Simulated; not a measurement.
```sh
dft run in.yaml --threads 2 --pin off --events-out ev --progress --plain --max-ram 4352MiB
```

```yaml
crystal:
  periodic: [false, false, false]
  atoms:
    - {symbol: C, position_ang: [-0.570127, 0.802030, 0.137449]}
    - {symbol: Si, position_ang: [0.060029, -0.639116, -0.362421]}
    - {symbol: Br, position_ang: [1.926645, -1.625614, 0.215999]}
    - {symbol: H, position_ang: [-1.416547, 1.462710, 0.008973]}
basis:
  gaussian: {orbitals: def2-TZVPP}
hamiltonian: {xc: {name: wB97M-V}}
```

What structure does this define?

The molecule is CHBrSi. SMILES: `C#[Si]Br`. The point group is Cs. All atoms lie on one plane. Coordination: 1 C bent; 1 Si bent.

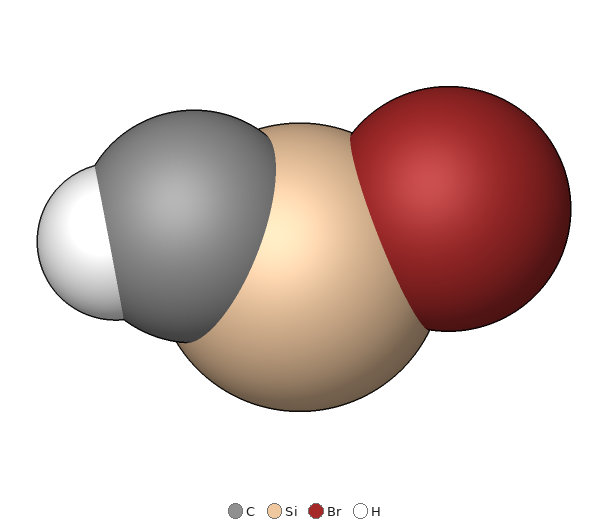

Run time: the wB97M-V/def2-TZVPP run behind this (4 atoms in its input) took 5.5 s (wall time) on 2 threads of Arm Neoverse V2. The host was shared, and the program was a development build.
